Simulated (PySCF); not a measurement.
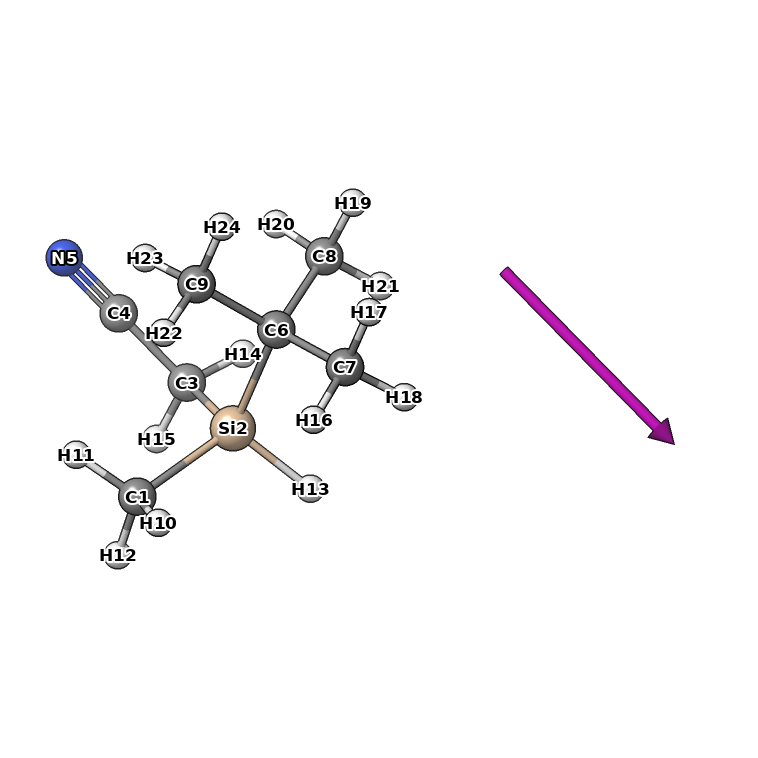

The arrow beside the molecule shows the direction of the dipole moment, from the negative to the positive end (its length means nothing). Computed geometry: GFN2-xTB optimisation. No frequency run is at hand to confirm it as a minimum. Level of theory: PBE0/pcSseg-1, gas phase (PySCF 2.14.0).

### How large is the dipole moment?

3.65 D; it points from the side of N5 to the side of H18 (the outermost atoms at the two ends).

The geometry is semi-empirical. Around Si such bond lengths and angles can be off by a tenth of an ångström or more and by several degrees, and values that hang on the shape move with them.

The PBE0/pcSseg-1 NMR shielding run behind this (24 atoms in its input) took 1.8 min (wall time) on one thread of Arm Neoverse N1, with a peak memory of 1.1 GiB. The host was shared, so the time is rough.
